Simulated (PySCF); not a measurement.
**Run report: Zn₂S, single-point calculation**

- system: Zn₂S
- method: RHF/x2c-svpall, mp2 (PySCF 2.14.0)

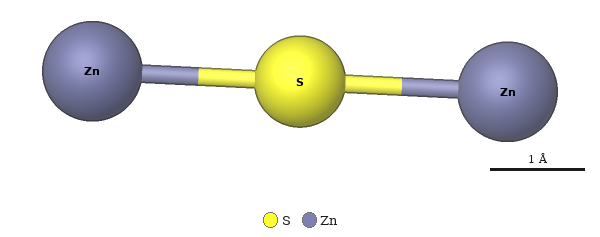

**Figure 1.** The structure (ball-and-stick view, seen at an oblique angle). Sticks mark near contacts.

## Input file
```python
from pyscf import gto, scf, mp

mol = gto.M(
    atom='S 0 0 0; Zn 2.2147 0 0; Zn -2.2147 0 0',
    basis='x2c-svpall',
    charge=0,
    spin=0,
    symmetry=True,
    verbose=4,
)
mf = scf.RHF(mol)
mf = mf.sfx2c1e()
mf = mf.newton()
mf.kernel()
mp.MP2(mf).kernel()
mf.dip_moment()
print('orbital energies (hartree):', mf.mo_energy[..., max(0, mol.nelec[1]-3):mol.nelec[0]+3].round(4))
```

Run on 1 CPU thread, shared host.

Command:
```bash
OMP_NUM_THREADS=1 python input.py
```

## Output
```
PySCF version 2.14.0

[INPUT] verbose = 4
[INPUT] num. atoms = 3
[INPUT] num. electrons = 76
[INPUT] charge = 0
[INPUT] spin (= nelec alpha-beta = 2S) = 0
[INPUT] symmetry True subgroup None
[INPUT] Mole.unit = angstrom
[INPUT] Symbol           X                Y                Z      unit          X                Y                Z       unit  Magmom
[INPUT]  1 S      0.000000000000   0.000000000000   0.000000000000 AA    0.000000000000   0.000000000000   0.000000000000 Bohr   0.0
[INPUT]  2 Zn     2.214700000000   0.000000000000   0.000000000000 AA    4.185176448074   0.000000000000   0.000000000000 Bohr   0.0
[INPUT]  3 Zn    -2.214700000000   0.000000000000   0.000000000000 AA   -4.185176448074   0.000000000000   0.000000000000 Bohr   0.0

nuclear repulsion = 336.903358196234
point group symmetry = Dooh
symmetry origin: [-4.67462326e-17  0.00000000e+00  0.00000000e+00]
symmetry axis x: [0. 1. 0.]
symmetry axis y: [0. 0. 1.]
symmetry axis z: [1. 0. 0.]
num. orbitals of irrep A1g = 17
num. orbitals of irrep E1gx = 8
num. orbitals of irrep E1gy = 8
num. orbitals of irrep A1u = 15
num. orbitals of irrep E1uy = 10
num. orbitals of irrep E1ux = 10
num. orbitals of irrep E2gx = 5
num. orbitals of irrep E2gy = 5
num. orbitals of irrep E3gx = 1
num. orbitals of irrep E3gy = 1
num. orbitals of irrep E2uy = 4
num. orbitals of irrep E2ux = 4
num. orbitals of irrep E3uy = 1
num. orbitals of irrep E3ux = 1
number of shells = 11
number of NR pGTOs = 192
number of NR cGTOs = 90
basis = x2c-svpall
ecp = {}
Freeze 0 electrons in irreps []
    76 free electrons in irreps A1g E1gx E1gy A1u E1uy E1ux E2gx E2gy E3gx E3gy E2uy E2ux E3uy E3ux

******** <class 'pyscf.soscf.newton_ah.SecondOrdersfX2C1eSymAdaptedRHF'> ********
method = SecondOrdersfX2C1eSymAdaptedRHF
initial guess = minao
damping factor = 0
level_shift factor = 0
DIIS = <class 'pyscf.scf.diis.CDIIS'>
diis_start_cycle = 1
diis_space = 8
diis_damp = 0
SCF conv_tol = 1e-09
SCF conv_tol_grad = None
SCF max_cycles = 50
direct_scf = True
direct_scf_tol = 1e-13

******** <class 'pyscf.x2c.sfx2c1e.SpinFreeX2CHelper'> ********
approx = 1e
xuncontract = 1
******** <class 'pyscf.x2c.sfx2c1e.sfX2C1eSymAdaptedRHF'> Newton solver flags ********
SCF tol = 1e-09
conv_tol_grad = None
max. SCF cycles = 50
direct_scf = True
direct_scf_tol = 1e-13
max_cycle_inner = 12
max_stepsize = 0.05
ah_start_tol = 1e+09
ah_level_shift = 0
ah_conv_tol = 1e-12
ah_lindep = 1e-14
ah_start_cycle = 1
ah_max_cycle = 40
ah_grad_trust_region = 2.5
kf_interval = 4
kf_trust_region = 5
canonicalization = True
Set conv_tol_grad to 3.16228e-05
Initial guess from minao.
HOMO (A1g) = -0.230002846715665  LUMO (A1u) = -0.104168853979837  gap/eV = 3.42412
Initial guess E= -3986.27972384667  |g|= 0.361782
macro= 0  E= -3986.31432898732  delta_E= -0.0346051  |g|= 0.0031425  4 KF 13 JK
macro= 1  E= -3986.31432957439  delta_E= -5.87071e-07  |g|= 9.61983e-05  2 KF 7 JK
macro= 2  E= -3986.31432957439  delta_E= 9.09495e-13  |g|= 1.03806e-05  1 KF 2 JK
Canonicalize SCF orbitals
macro X = 3  E=-3986.31432957439  |g|= 1.03806e-05  total 8 KF 26 JK
converged SCF energy = -3986.31432957439

******** <class 'pyscf.mp.mp2.RMP2'> ********
nocc = 38, nmo = 90
E(RMP2) = -3987.23858017011  E_corr = -0.924250595720277
E(SCS-RMP2) = -3987.14773747962  E_corr = -0.833407905232112
E_corr(same-spin) = -0.318107088037178
E_corr(oppo-spin) = -0.606143507683099
Dipole moment(X, Y, Z, Debye): -0.00000,  0.00000,  0.00000
orbital energies (hartree): [-0.3267 -0.3267 -0.2291 -0.0405  0.1662  0.1665]
```

## Summary

```tsv
quantity	value
outcome	converged
SCF energy	−3986.314330 hartree
dipole moment	0.00 D
wall time	5.9 s
```

Hardware used: one thread of Arm Neoverse N1. The machine was shared with other jobs.
